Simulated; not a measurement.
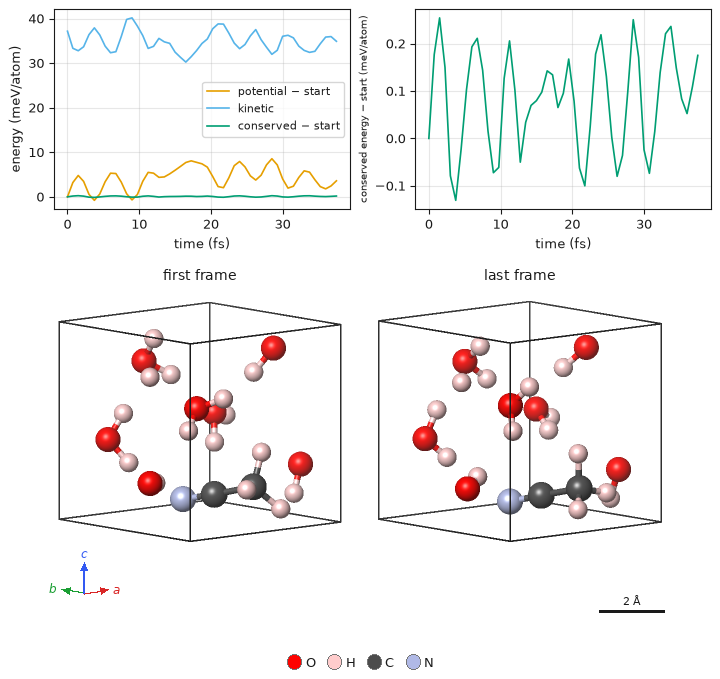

A Born-Oppenheimer molecular dynamics run of a periodic cell with 6 H2O + 1 CH3CN at 1.031 g/cm³, 38 fs long. It starts from the last geometry of an earlier run, with fresh velocities. A ball-and-stick model of the simulation cell, seen from a free direction.

These are results of DFT r2SCAN-D3(BJ), scalar-relativistic, plane waves, PAW, not measurements. Set-up: plane-wave cutoff 500 eV; k-point mesh 1 × 1 × 1; Fermi-Dirac smearing 0.02 eV; low-accuracy preset; Langevin thermostat and barostat (NPT); set temperature 300 K; time step 0.75 fs; friction 0.005 per fs; target pressure 0 GPa.

Input file:
```yaml
accuracy: low
crystal:
  lattice:
    - [6.217053, 0.0, 0.0]
    - [0.0, 6.217053, 0.0]
    - [0.0, 0.0, 6.217053]
  atoms:
    - { symbol: O, position: [0.73416461, 0.66070332, 0.50734021] }
    - { symbol: H, position: [0.86838035, 0.7247019, 0.47424622] }
    - { symbol: H, position: [0.68576678, 0.60189729, 0.36841177] }
    - { symbol: O, position: [0.89845869, 0.39648891, 0.84653709] }
    - { symbol: H, position: [0.83261712, 0.47143941, 0.72299891] }
    - { symbol: H, position: [1.04437019, 0.35860862, 0.78664845] }
    - { symbol: O, position: [0.0052986, 0.3129594, 0.25755712] }
    - { symbol: H, position: [-0.05037058, 0.29819526, 0.1179303] }
    - { symbol: H, position: [0.12598809, 0.40841395, 0.23772476] }
    - { symbol: O, position: [0.40758718, 0.82069607, 0.78236132] }
    - { symbol: H, position: [0.38783439, 0.72270995, 0.90840075] }
    - { symbol: H, position: [0.53515139, 0.76055088, 0.70719316] }
    - { symbol: O, position: [0.14186212, 0.79038232, 0.41332153] }
    - { symbol: H, position: [0.20932961, 0.70931564, 0.29888388] }
    - { symbol: H, position: [0.23538873, 0.78010487, 0.53726678] }
    - { symbol: O, position: [0.27176124, 0.26343454, 0.61575037] }
    - { symbol: H, position: [0.16312584, 0.20129242, 0.51988216] }
    - { symbol: H, position: [0.33557277, 0.13224411, 0.67388399] }
    - { symbol: C, position: [0.5448352, 0.14468147, 0.20700056] }
    - { symbol: C, position: [0.46692005, 0.35351923, 0.1528081] }
    - { symbol: "N", position: [0.41057286, 0.52677585, 0.11485201] }
    - { symbol: H, position: [0.67099846, 0.08049368, 0.09024921] }
    - { symbol: H, position: [0.60401143, 0.15062323, 0.37480777] }
    - { symbol: H, position: [0.40400622, 0.03342197, 0.21797906] }
basis:
  ecutwfc: 500.0
kpoints:
  mp_grid: { grid: [1, 1, 1] }
hamiltonian:
  xc: r2scan
  dispersion: d3bj
scf:
  occupations: { method: fermi_dirac, width: 0.02 }
  lower_state_search: "off"
md:
  timestep: 0.75
  n_steps: 50
  ensemble: npt_langevin
  temperature: 300.0
  initial_velocities: maxwell_boltzmann
  seed: 669171
  friction: 0.005
  pressure: 0.0
  fix_cell: [shape]
```

Command:
```bash
dft run input.yaml --threads 1 --pin off --max-ram 3072MiB --backend cpu --events-out ev --progress --plain --runs-dir out
```

**Check the integration.**

The conserved quantity stays between −0.13 and 0.25 meV per atom of its start. A straight-line fit has a slope that amounts to +0.038 meV per atom over 38 fs (0.1 % of the mean kinetic energy), and the ripple about it is 4.5 % of the kinetic energy's fluctuation. With a drift under 2 % and a ripple under 7 %, the integration is accurate. The mean temperature in the second half is 271 K (standard deviation 14 K). The potential energy in the second half lies on average 4.7 meV per atom above the first frame. The mean pressure there is 0.3 GPa. The volume ends +1.2 % from the start.

Limits of the set-up: the program's low-accuracy preset was used; the periodic images lie only 6.2 Å apart, so the values are limited by the cell's size.

The run took roughly 9 core-minutes on a shared host.
